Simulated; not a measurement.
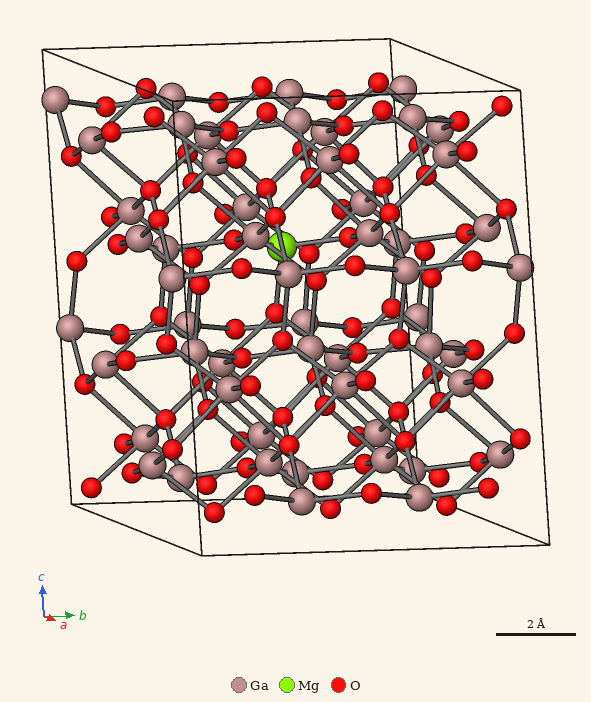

The structure as given in the input (ball-and-stick view of the cell of the calculation, seen slightly off an axis). An atom can appear more than once, as a periodic image.

# Geometry relaxation, with input and output: Ga46MgO72 (charge −1) (part 1 of 4)

- system: Ga46MgO72 (defect cell, 119 atoms in the cell, total charge −1)
- method: DFT, PBEsol, PAW, plane waves

Input file
```yaml
crystal:
  lattice:
    - [12.277475, 0.000000, 0.000875]
    - [0.000000, 9.141769, 0.000000]
    - [-2.757181, 0.000000, 11.289146]
  atoms:
    - { symbol: Ga, position: [0.408085, 0.169172, 0.099996] }
    - { symbol: Ga, position: [0.410283, 0.167679, 0.604012] }
    - { symbol: Ga, position: [0.408107, 0.499167, 0.102630] }
    - { symbol: Ga, position: [0.410778, 0.834375, 0.101145] }
    - { symbol: Ga, position: [0.408609, 0.833768, 0.601841] }
    - { symbol: Ga, position: [0.158717, 0.165526, 0.158921] }
    - { symbol: Ga, position: [0.156627, 0.166994, 0.659021] }
    - { symbol: Ga, position: [0.158762, 0.499640, 0.157844] }
    - { symbol: Ga, position: [0.160457, 0.498114, 0.659823] }
    - { symbol: Ga, position: [0.156432, 0.833493, 0.154736] }
    - { symbol: Ga, position: [0.160159, 0.835554, 0.661202] }
    - { symbol: Ga, position: [0.090125, 0.995573, 0.397803] }
    - { symbol: Ga, position: [0.091622, 0.994938, 0.899597] }
    - { symbol: Ga, position: [0.088587, 0.333378, 0.396837] }
    - { symbol: Ga, position: [0.087179, 0.331656, 0.898417] }
    - { symbol: Ga, position: [0.088594, 0.670129, 0.393891] }
    - { symbol: Ga, position: [0.088954, 0.668692, 0.899145] }
    - { symbol: Ga, position: [0.908602, 0.000216, 0.599618] }
    - { symbol: Ga, position: [0.911896, 0.329259, 0.101862] }
    - { symbol: Ga, position: [0.910390, 0.333689, 0.601063] }
    - { symbol: Ga, position: [0.908618, 0.668699, 0.101793] }
    - { symbol: Ga, position: [0.912346, 0.670794, 0.601228] }
    - { symbol: Ga, position: [0.660440, 0.998756, 0.160556] }
    - { symbol: Ga, position: [0.657354, 0.003124, 0.658613] }
    - { symbol: Ga, position: [0.661257, 0.332684, 0.158653] }
    - { symbol: Ga, position: [0.660089, 0.337434, 0.657099] }
    - { symbol: Ga, position: [0.658627, 0.665497, 0.157052] }
    - { symbol: Ga, position: [0.661394, 0.664149, 0.655513] }
    - { symbol: Ga, position: [0.340298, 0.999633, 0.345633] }
    - { symbol: Ga, position: [0.342877, 0.001359, 0.839358] }
    - { symbol: Ga, position: [0.339316, 0.334616, 0.340762] }
    - { symbol: Ga, position: [0.341222, 0.334786, 0.842014] }
    - { symbol: Ga, position: [0.339190, 0.667400, 0.344020] }
    - { symbol: Ga, position: [0.343244, 0.669782, 0.841910] }
    - { symbol: Ga, position: [0.587417, 0.166835, 0.397222] }
    - { symbol: Ga, position: [0.590652, 0.170139, 0.897445] }
    - { symbol: Ga, position: [0.591820, 0.498589, 0.397554] }
    - { symbol: Ga, position: [0.591793, 0.503825, 0.897123] }
    - { symbol: Ga, position: [0.591761, 0.839861, 0.395396] }
    - { symbol: Ga, position: [0.590506, 0.834884, 0.896588] }
    - { symbol: Ga, position: [0.840454, 0.168103, 0.344082] }
    - { symbol: Ga, position: [0.840847, 0.169607, 0.843755] }
    - { symbol: Ga, position: [0.843588, 0.499883, 0.345501] }
    - { symbol: Ga, position: [0.838189, 0.499310, 0.840194] }
    - { symbol: Ga, position: [0.842331, 0.834598, 0.341784] }
    - { symbol: Ga, position: [0.842135, 0.833347, 0.845307] }
    - { symbol: Mg, position: [0.411992, 0.501222, 0.601478], spin: 0.111 }
    - { symbol: O, position: [0.335379, 0.168272, 0.447049] }
    - { symbol: O, position: [0.334628, 0.168860, 0.948374] }
    - { symbol: O, position: [0.337919, 0.498103, 0.446882], spin: 0.111 }
    - { symbol: O, position: [0.337684, 0.500956, 0.944177] }
    - { symbol: O, position: [0.336504, 0.832757, 0.449594] }
    - { symbol: O, position: [0.334167, 0.836926, 0.945242] }
    - { symbol: O, position: [0.323786, 0.168127, 0.218860] }
    - { symbol: O, position: [0.325142, 0.166119, 0.722775] }
    - { symbol: O, position: [0.327963, 0.502689, 0.216440] }
    - { symbol: O, position: [0.325093, 0.499345, 0.719625], spin: 0.111 }
    - { symbol: O, position: [0.329522, 0.835540, 0.220452] }
    - { symbol: O, position: [0.328451, 0.832763, 0.715228] }
    - { symbol: O, position: [0.003540, 0.169640, 0.370364] }
    - { symbol: O, position: [0.006860, 0.169208, 0.870983] }
    - { symbol: O, position: [0.002510, 0.501258, 0.373492] }
    - { symbol: O, position: [0.000460, 0.496064, 0.872266] }
    - { symbol: O, position: [0.003948, 0.837692, 0.369205] }
    - { symbol: O, position: [0.001319, 0.835213, 0.870196] }
    - { symbol: O, position: [0.165391, 0.999682, 0.055105] }
    - { symbol: O, position: [0.164089, 0.000318, 0.552969] }
    - { symbol: O, position: [0.166919, 0.330650, 0.054526] }
    - { symbol: O, position: [0.163933, 0.333154, 0.553078] }
    - { symbol: O, position: [0.167286, 0.664585, 0.057103] }
    - { symbol: O, position: [0.164881, 0.668158, 0.554299] }
    - { symbol: O, position: [0.837421, 0.997362, 0.447374] }
    - { symbol: O, position: [0.835464, 0.004234, 0.946622], spin: 0.111 }
    - { symbol: O, position: [0.836151, 0.331404, 0.447173] }
    - { symbol: O, position: [0.835957, 0.328316, 0.948260] }
    - { symbol: O, position: [0.833351, 0.666497, 0.442458] }
    - { symbol: O, position: [0.832821, 0.661771, 0.944334] }
    - { symbol: O, position: [0.168348, 0.999171, 0.282866] }
    - { symbol: O, position: [0.173445, 0.000331, 0.784909] }
    - { symbol: O, position: [0.172361, 0.335493, 0.280487] }
    - { symbol: O, position: [0.172143, 0.335283, 0.783335] }
    - { symbol: O, position: [0.171535, 0.665488, 0.283070] }
    - { symbol: O, position: [0.172093, 0.666104, 0.782808] }
    - { symbol: O, position: [0.826121, 0.998690, 0.213997], spin: 0.111 }
    - { symbol: O, position: [0.826525, 0.001060, 0.719206] }
    - { symbol: O, position: [0.827892, 0.333379, 0.215760] }
    - { symbol: O, position: [0.829016, 0.335676, 0.717035] }
    - { symbol: O, position: [0.827273, 0.667516, 0.216260] }
    - { symbol: O, position: [0.827119, 0.665450, 0.717495] }
    - { symbol: O, position: [0.493866, 0.999550, 0.124780] }
    - { symbol: O, position: [0.495660, 0.000659, 0.627530] }
    - { symbol: O, position: [0.496622, 0.329263, 0.128655] }
    - { symbol: O, position: [0.497933, 0.333431, 0.629723], spin: 0.111 }
    - { symbol: O, position: [0.497491, 0.666631, 0.128847] }
    - { symbol: O, position: [0.494262, 0.665912, 0.627208], spin: 0.111 }
    - { symbol: O, position: [0.503231, 0.999758, 0.372822] }
    - { symbol: O, position: [0.504976, 0.998800, 0.875896] }
    - { symbol: O, position: [0.503653, 0.332629, 0.370746] }
    - { symbol: O, position: [0.503033, 0.336768, 0.870003] }
    - { symbol: O, position: [0.503299, 0.665263, 0.373942] }
    - { symbol: O, position: [0.503523, 0.667534, 0.873787] }
    - { symbol: O, position: [0.665506, 0.165659, 0.053365] }
    - { symbol: O, position: [0.664383, 0.165486, 0.554382] }
    - { symbol: O, position: [0.664250, 0.500346, 0.054054] }
    - { symbol: O, position: [0.666043, 0.501116, 0.555719] }
    - { symbol: O, position: [0.664868, 0.833957, 0.053453] }
    - { symbol: O, position: [0.665241, 0.832317, 0.554477] }
    - { symbol: O, position: [0.674452, 0.162985, 0.281271] }
    - { symbol: O, position: [0.673511, 0.162555, 0.779184] }
    - { symbol: O, position: [0.674235, 0.500371, 0.281636] }
    - { symbol: O, position: [0.673922, 0.502164, 0.782423] }
    - { symbol: O, position: [0.676305, 0.829757, 0.280997] }
    - { symbol: O, position: [0.673237, 0.833529, 0.780080] }
    - { symbol: O, position: [0.997844, 0.163560, 0.128815], spin: 0.111 }
    - { symbol: O, position: [0.996276, 0.168993, 0.627215] }
    - { symbol: O, position: [0.994991, 0.499971, 0.125222] }
    - { symbol: O, position: [0.994723, 0.494931, 0.625697] }
    - { symbol: O, position: [0.996001, 0.836232, 0.128569], spin: 0.111 }
    - { symbol: O, position: [0.996807, 0.832057, 0.628580] }
  symmetry: { detect: false }
kpoints:
  mp_grid: { grid: [1, 1, 1], shift: [0.25, 0.25, 0.25] }
hamiltonian:
  xc: pbesol
total_charge: -1
magnetization:
  spin_polarized: true
scf:
  occupations: { method: fermi_dirac, width: 0.01 }
relax:
  f_tol: 0.03
  max_steps: 80
  escape_saddle: false
  adjacent_minimum: "off"
output:
  forces: true
  eigenvalues: true
  populations: true
  charged_corrections: { epsilon: 10.2 }
```

Run on 1 × NVIDIA H100 80GB HBM3, 4 threads of AMD EPYC, 45 GiB of memory available, shared host.

Command:
```bash
dft run in.yaml --threads 4 --pin off --max-ram 42750MiB --runs-dir r --events-out ev --progress --plain --backend cuda --devices 0, --max-vram 37GiB
```

Output
```
Pseudopotentials: kind: paw
Functional definition: PBEsol
  exchange = pbesol_x
  correlation = pbesol_c
Crystal: 119 atoms, lattice volume = 1267.091 Å³
Basis set: ecut = 420 eV, 24771 PW (Γ), exchange–correlation on 180×128×160 points (8 copies of the dense FFT grid, shifted against one another)
Bands: 640, of which v1, the nominal top of the filled ones, is band 521 counted from 1 (520 counted from 0)
Symmetry: 1 space group operations
k-points: 1
Non-local potential: Ga, projectors of the file, l = 0: 2, l = 1: 2, l = 2: 3, l = 3: 1
Non-local potential: Mg, projectors of the file, l = 0: 3, l = 1: 2, l = 2: 1
Non-local potential: O, projectors of the file, l = 0: 2, l = 1: 2, l = 2: 1
PAW form: soft (Blöchl's): semilocal exchange-correlation on the pseudo side does not see the compensation charge
PAW frozen core: Ga, regenerated for the run's functional, and the local potential with it (the file was generated under x = pbe(κ = 0.804, μ = 0.2195149727645171), c = pbe(β = 0.06672455060314922))
PAW frozen core: Mg, regenerated for the run's functional, and the local potential with it (the file was generated under x = pbe(κ = 0.804, μ = 0.2195149727645171), c = pbe(β = 0.06672455060314922))
PAW frozen core: O, regenerated for the run's functional, and the local potential with it (the file was generated under x = pbe(κ = 0.804, μ = 0.2195149727645171), c = pbe(β = 0.06672455060314922))
PAW one-centre angular grid: Ga, 590 points (default); XC on 64 Gauss nodes
PAW one-centre angular grid: Mg, 110 points (default); XC on 64 Gauss nodes
PAW one-centre angular grid: O, 110 points (default); XC on 64 Gauss nodes
Initial density: superposition of atomic densities (chi_scale 0.1, normalization cell, long waves kept (reshape's long-wave potential 0.45 eV rms))
Starting moments: Σ|m| = 0.999 μB on 9 of 119 sites
Initial wavefunctions: pseudopotential atomic-orbital guess
Functional: x = pbesol(κ = 0.804, μ = 0.12345679012345678), c = pbesol(β = 0.046)
SCF iter   1: F=—  HF=-214532.621956 eV  |F-HF|=—  |Δ(HF+E_count)|=         —  Δρ=5.40e-2 (↑5.28e-2 ↓5.40e-2)  dr2=8.75e1  dr2_m=2.60e-1  M=0.999 μB ∫|m|=1.121 μB  β_m=0.30  ethr=3.10e-3  ⟨swp⟩=5.0  Hψ=5026  notcnv=0  defer=65
preconditioner: auto → Resta (q_TF=auto, 2.640 Å⁻¹)  ε∞=4.3  [insulator: Δε(μ)=0.090 eV  Ē_g=18.503 eV  σ=0.010 eV  W_gap=0.98  n_scr=386 (ndim 8)  ℏωp=33.5 eV  f_vac=0.002  D(μ)=2.18/eV (n_scr^D=4)  ε∞_Penn≈4.3]
spin=Collinear: Resta preconditioning applied to the charge; magnetization (m = ρ↑ − ρ↓) channel mixes plain (no charge-response kernel on spin).
SCF iter   2: F=—  HF=-214519.343261 eV  |F-HF|=—  |Δ(HF+E_count)|=    1.33e1  Δρ=3.99e-2 (↑3.81e-2 ↓3.99e-2)  dr2=5.26e1  dr2_m=5.91e-1  M=1.003 μB ∫|m|=1.224 μB  β_m=0.30  ethr=3.10e-3  ⟨swp⟩=2.5  Hψ=2458  notcnv=0  defer=230
SCF iter   3: F=—  HF=-214513.783585 eV  |F-HF|=—  |Δ(HF+E_count)|=    5.56e0  Δρ=2.99e-2 (↑2.71e-2 ↓2.99e-2)  dr2=2.97e1  dr2_m=2.59e-1  M=1.001 μB ∫|m|=1.197 μB  β_m=0.30  ethr=3.10e-3  ⟨swp⟩=2.0  Hψ=2376  notcnv=0  defer=228
SCF iter   4: F=—  HF=-214509.495101 eV  |F-HF|=—  |Δ(HF+E_count)|=    4.29e0  Δρ=2.05e-2 (↑1.85e-2 ↓2.05e-2)  dr2=2.73e1  dr2_m=9.33e-2  M=1.030 μB ∫|m|=1.218 μB  β_m=0.30  ethr=2.85e-3  ⟨swp⟩=3.0  Hψ=1599  notcnv=0  defer=228
SCF iter   5: F=—  HF=-214508.400189 eV  |F-HF|=—  |Δ(HF+E_count)|=    1.09e0  Δρ=2.18e-2 (↑1.08e-2 ↓2.18e-2)  dr2=1.38e1  dr2_m=9.94e-1  M=2.460 μB ∫|m|=2.546 μB  β_m=0.30  ethr=2.62e-3  ⟨swp⟩=2.0  Hψ=1477  notcnv=0  defer=228
SCF iter   6: F=—  HF=-214507.698217 eV  |F-HF|=—  |Δ(HF+E_count)|=   7.02e-1  Δρ=1.87e-2 (↑1.30e-2 ↓1.87e-2)  dr2=1.91e1  dr2_m=3.88e-1  M=1.105 μB ∫|m|=1.295 μB  β_m=0.30  ethr=1.32e-3  ⟨swp⟩=3.0  Hψ=1968  notcnv=0  defer=228
SCF iter   7: F=—  HF=-214507.566600 eV  |F-HF|=—  |Δ(HF+E_count)|=   1.32e-1  Δρ=1.62e-2 (↑1.07e-2 ↓1.62e-2)  dr2=1.18e1  dr2_m=3.48e-1  M=1.037 μB ∫|m|=1.596 μB  β_m=0.30  ethr=1.32e-3  ⟨swp⟩=2.5  Hψ=1282  notcnv=0  defer=228
SCF iter   8: F=—  HF=-214507.125038 eV  |F-HF|=—  |Δ(HF+E_count)|=   4.42e-1  Δρ=1.22e-2 (↑6.73e-3 ↓1.22e-2)  dr2=2.85e0  dr2_m=6.68e-1  M=3.000 μB ∫|m|=3.058 μB  β_m=0.30  ethr=1.14e-3  ⟨swp⟩=2.0  Hψ=1276  notcnv=0  defer=228
SCF iter   9: F=—  HF=-214507.296316 eV  |F-HF|=—  |Δ(HF+E_count)|=   1.71e-1  Δρ=1.21e-2 (↑3.96e-3 ↓1.21e-2)  dr2=2.49e0  dr2_m=5.43e-1  M=2.823 μB ∫|m|=2.948 μB  β_m=0.30  ethr=2.74e-4  ⟨swp⟩=2.0  Hψ=1723  notcnv=0  defer=229
SCF iter  10: F=—  HF=-214507.303990 eV  |F-HF|=—  |Δ(HF+E_count)|=   7.67e-3  Δρ=8.09e-3 (↑3.85e-3 ↓8.09e-3)  dr2=1.06e0  dr2_m=3.10e-1  M=3.000 μB ∫|m|=3.129 μB  β_m=0.30  ethr=2.40e-4  ⟨swp⟩=2.5  Hψ=2172  notcnv=0  defer=229
SCF iter  11: F=—  HF=-214507.339691 eV  |F-HF|=—  |Δ(HF+E_count)|=   3.57e-2  Δρ=5.32e-3 (↑3.01e-3 ↓5.32e-3)  dr2=3.40e-1  dr2_m=1.45e-1  M=2.993 μB ∫|m|=3.157 μB  β_m=0.30  ethr=1.02e-4  ⟨swp⟩=2.0  Hψ=1728  notcnv=0  defer=229
SCF iter  12: F=—  HF=-214507.403444 eV  |F-HF|=—  |Δ(HF+E_count)|=   6.38e-2  Δρ=9.14e-3 (↑2.39e-3 ↓9.14e-3)  dr2=1.74e0  dr2_m=2.43e-1  M=3.000 μB ∫|m|=3.197 μB  β_m=0.30  ethr=3.26e-5  ⟨swp⟩=3.0  Hψ=1973  notcnv=0  defer=229
SCF iter  13: F=—  HF=-214507.525792 eV  |F-HF|=—  |Δ(HF+E_count)|=   1.22e-1  Δρ=9.79e-3 (↑2.03e-3 ↓9.79e-3)  dr2=2.17e0  dr2_m=2.84e-1  M=3.000 μB ∫|m|=3.231 μB  β_m=0.30  ethr=3.26e-5  ⟨swp⟩=3.5  Hψ=1979  notcnv=0  defer=229
SCF iter  14: F=—  HF=-214507.439894 eV  |F-HF|=—  |Δ(HF+E_count)|=   8.59e-2  Δρ=6.77e-3 (↑1.53e-3 ↓6.77e-3)  dr2=1.10e0  dr2_m=1.35e-1  M=3.000 μB ∫|m|=3.233 μB  β_m=0.30  ethr=3.26e-5  ⟨swp⟩=2.5  Hψ=2179  notcnv=0  defer=229
SCF iter  15: F=—  HF=-214507.400323 eV  |F-HF|=—  |Δ(HF+E_count)|=   3.96e-2  Δρ=8.74e-3 (↑1.31e-3 ↓8.74e-3)  dr2=1.95e0  dr2_m=2.25e-1  M=2.993 μB ∫|m|=3.253 μB  β_m=0.30  ethr=3.26e-5  ⟨swp⟩=3.0  Hψ=1741  notcnv=0  defer=229
SCF iter  16: F=—  HF=-214507.381344 eV  |F-HF|=—  |Δ(HF+E_count)|=   1.90e-2  Δρ=3.14e-3 (↑1.10e-3 ↓3.14e-3)  dr2=1.17e-1  dr2_m=4.63e-2  M=3.000 μB ∫|m|=3.246 μB  β_m=0.30  ethr=3.26e-5  ⟨swp⟩=2.5  Hψ=1526  notcnv=0  defer=229
Mixer restart at iter 16: flushing history
spin-set hold released at iteration 16 (site moments' squared step at or under half its running peak, from the soft ceiling on): the magnetisation degrees of freedom join the quasi-Newton model from the next iteration; the mixer history was flushed
SCF iter  17: F=—  HF=-214507.396856 eV  |F-HF|=—  |Δ(HF+E_count)|=   1.55e-2  Δρ=6.32e-3 (↑1.08e-3 ↓6.32e-3)  dr2=1.13e0  dr2_m=9.47e-2  M=3.000 μB ∫|m|=3.262 μB  β_m=0.13  ethr=1.12e-5  ⟨swp⟩=2.0  Hψ=2180  notcnv=0  defer=229  recentre
SCF iter  18: F=—  HF=-214507.387636 eV  |F-HF|=—  |Δ(HF+E_count)|=   9.22e-3  Δρ=4.16e-3 (↑9.20e-4 ↓4.16e-3)  dr2=2.86e-1  dr2_m=6.85e-2  M=3.000 μB ∫|m|=3.259 μB  β_m=0.08  ethr=1.12e-5  ⟨swp⟩=2.5  Hψ=1968  notcnv=0  defer=229
SCF iter  19: F=—  HF=-214507.386204 eV  |F-HF|=—  |Δ(HF+E_count)|=   1.43e-3  Δρ=2.59e-3 (↑8.84e-4 ↓2.59e-3)  dr2=8.18e-2  dr2_m=3.22e-2  M=3.000 μB ∫|m|=3.254 μB  β_m=0.05  ethr=1.12e-5  ⟨swp⟩=1.5  Hψ=1052  notcnv=0  defer=229
SCF iter  20: F=—  HF=-214507.389041 eV  |F-HF|=—  |Δ(HF+E_count)|=   2.84e-3  Δρ=1.16e-3 (↑8.08e-4 ↓1.16e-3)  dr2=6.29e-3  dr2_m=9.60e-3  M=3.000 μB ∫|m|=3.256 μB  β_m=0.06  ethr=7.86e-6  ⟨swp⟩=1.5  Hψ=1052  notcnv=0  defer=229
relax step   1: F+E_penalty+E_count = -214507.39038213 eV  Δ(F+E_penalty+E_count) = +0.000e0 eV  max|allowed force component| = 2.628e0 eV/Å  Δτ_max = 0.0000 Å  (28 SCF iters, dr2 threshold 2.25e-5 eV, accepted)
Initial density: handed on by an earlier stage of this run
Starting moments: Σ|m| = 0.999 μB on 9 of 119 sites; this step starts from the density that it was given
Initial wavefunctions: those handed on with the density
preconditioner: auto → Resta (q_TF=auto, 2.640 Å⁻¹)  ε∞=4.7  [insulator: Δε(μ)=0.096 eV  Ē_g=17.510 eV  σ=0.010 eV  W_gap=0.98  n_scr=386 (ndim 8)  ℏωp=33.5 eV  f_vac=0.016  D(μ)=1.62/eV (n_scr^D=0)  ε∞_Penn≈4.7]
spin=Collinear: Resta preconditioning applied to the charge; magnetization (m = ρ↑ − ρ↓) channel mixes plain (no charge-response kernel on spin).
relax step   2: F+E_penalty+E_count = -214508.79945113 eV  Δ(F+E_penalty+E_count) = -1.409e0 eV  max|allowed force component| = 1.377e0 eV/Å  Δτ_max = 0.1162 Å  (14 SCF iters, dr2 threshold 1.00e-4 eV, accepted)
preconditioner: auto → Resta (q_TF=auto, 2.640 Å⁻¹)  ε∞=4.7  [insulator: Δε(μ)=0.139 eV  Ē_g=17.519 eV  σ=0.010 eV  W_gap=1.00  n_scr=386 (ndim 8)  ℏωp=33.5 eV  f_vac=0.017  D(μ)=0.19/eV (n_scr^D=0)  ε∞_Penn≈4.7]
spin=Collinear: Resta preconditioning applied to the charge; magnetization (m = ρ↑ − ρ↓) channel mixes plain (no charge-response kernel on spin).
relax step   3: F+E_penalty+E_count = -214509.43905341 eV  Δ(F+E_penalty+E_count) = -6.396e-1 eV  max|allowed force component| = 3.309e-1 eV/Å  Δτ_max = 0.0742 Å  (11 SCF iters, dr2 threshold 1.00e-4 eV, accepted)
preconditioner: auto → Resta (q_TF=auto, 2.640 Å⁻¹)  ε∞=4.7  [insulator: Δε(μ)=0.325 eV  Ē_g=17.503 eV  σ=0.010 eV  W_gap=1.00  n_scr=386 (ndim 8)  ℏωp=33.5 eV  f_vac=0.019  D(μ)=0.00/eV (n_scr^D=0)  ε∞_Penn≈4.7]
spin=Collinear: Resta preconditioning applied to the charge; magnetization (m = ρ↑ − ρ↓) channel mixes plain (no charge-response kernel on spin).
relax step   4: F+E_penalty+E_count = -214508.79702110 eV  Δ(F+E_penalty+E_count) = +6.420e-1 eV  max|allowed force component| = 9.188e-1 eV/Å  Δτ_max = 0.2000 Å  (12 SCF iters, dr2 threshold 6.84e-6 eV, rejected (line search))
preconditioner: auto → Resta (q_TF=auto, 2.640 Å⁻¹)  ε∞=4.7  [insulator: Δε(μ)=0.023 eV  Ē_g=17.513 eV  σ=0.010 eV  W_gap=0.51  n_scr=386 (ndim 8)  ℏωp=33.5 eV  f_vac=0.017  D(μ)=53.68/eV (n_scr^D=454)  ε∞_Penn≈4.7]
spin=Collinear: Resta preconditioning applied to the charge; magnetization (m = ρ↑ − ρ↓) channel mixes plain (no charge-response kernel on spin).
relax step   5: F+E_penalty+E_count = -214509.43860468 eV  Δ(F+E_penalty+E_count) = +4.487e-4 eV  max|allowed force component| = 2.822e-1 eV/Å  Δτ_max = 0.0630 Å  (23 SCF iters, rejected (line search))
preconditioner: auto → Resta (q_TF=auto, 2.640 Å⁻¹)  ε∞=4.7  [insulator: Δε(μ)=0.141 eV  Ē_g=17.502 eV  σ=0.010 eV  W_gap=1.00  n_scr=386 (ndim 8)  ℏωp=33.5 eV  f_vac=0.017  D(μ)=0.18/eV (n_scr^D=0)  ε∞_Penn≈4.7]
spin=Collinear: Resta preconditioning applied to the charge; magnetization (m = ρ↑ − ρ↓) channel mixes plain (no charge-response kernel on spin).
```

The PBEsol relaxation behind this (119 atoms in its input) took 46 s (wall time) on one NVIDIA H100 GPU, with 4 threads of AMD EPYC 7R13. The machine was shared, and the program was a development build.
